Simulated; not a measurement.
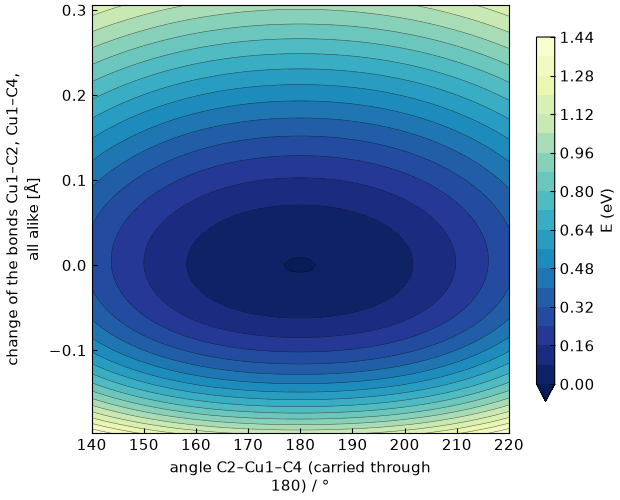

Cu(CO)(CN) (C2CuNO). First axis: angle C2–Cu1–C4 (carried through 180). Second axis: change of the bonds Cu1–C2, Cu1–C4, all alike. Nothing is relaxed (all other coordinates rigid). Grid: 9 × 9 points. Points are written as (first, second). Energies: eV, counted from the lowest grid point. Level of theory: RHF-MP2, frozen core/def2-TZVP.

In the figure: filled contours. Between grid points the surface is interpolated.

The lowest grid point is at (180°, −0.009 Å). No other kind of well shows on this grid. The highest grid point, (220°, −0.198 Å), lies 1.43 eV above the lowest. Round the minimum the two coordinates are nearly uncoupled.

The level of theory is changed to RHF/def2-TZVP; with it change the reference geometry, relaxed at the new level; the new grid has 9 × 9 points, laid about the new relaxed structure.

> How does the landscape change?

The lowest place stays at about (180°, 0.000 Å). The curvature at the minimum changes from about 1 to 0.69 eV/rad² along the first coordinate and from about 37 to 16 eV/Å² along the second coordinate.

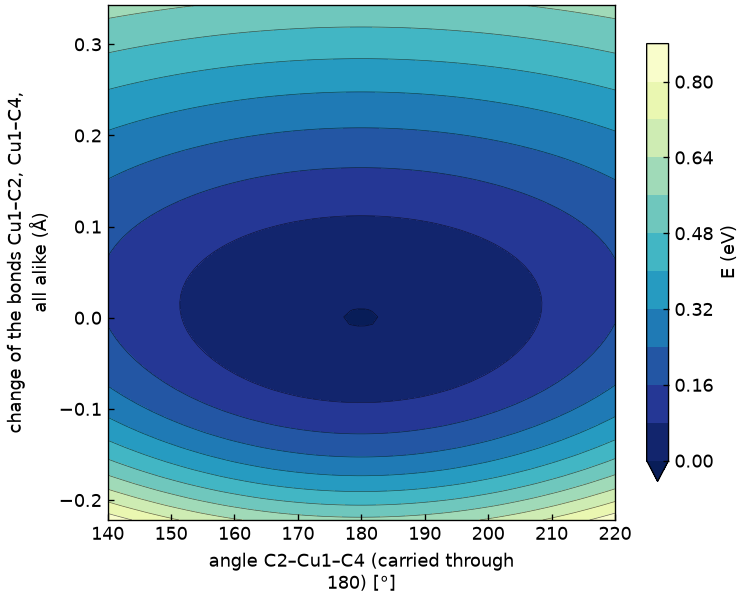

The map after the change, on a colour scale of its own. Drawn: filled contours. Between grid points the surface is interpolated.

Of two timed runs behind this (inputs of 5 atoms), the shorter took 8.2 min of wall time and the longer 40 min, on one thread of Arm Neoverse N1 or Arm Neoverse V2. Among them: MP2/def2-TZVP, 40 min. Launch command: `dft run input.yaml --threads 1 --pin off --max-ram 2560MiB --backend cpu --events-out ev --progress --plain --runs-dir out`. The hosts were shared with other jobs. The program was a development build.
